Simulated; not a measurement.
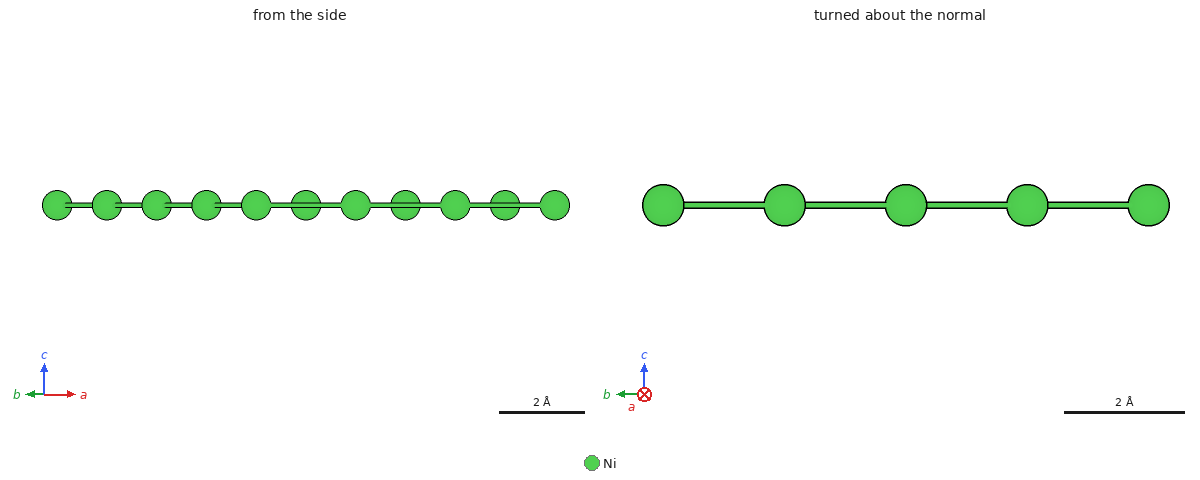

A ball-and-stick picture of a periodic sheet, seen from the side and turned about the normal. The surface normal points up in side views; the vacuum is left out. 3×4 cells are drawn in the plane, with atoms at the edges repeated.

The cell holds 1 Ni.

Question: How thick is it?

Answer: About 0.0 Å from the lowest to the highest atom.

Question: What does the bonding look like?

Answer: Each Ni atom is coordinated by six Ni at about 2.4 Å. The contacts within bonding distance build Ni layers parallel to the surface.

The initial geometry was a structure type filled with this element by a generator (whether the element takes this form wasn't checked). Relaxation method: unnamed code, DFT PBE, scalar-relativistic, plane waves, PAW.

The PBE cell relaxation behind this took 3.4 min on one thread of Intel Xeon at 2.5 GHz (Skylake/Cascade Lake), with a peak memory of 0.53 GiB. The host was shared, and the program was a development build.
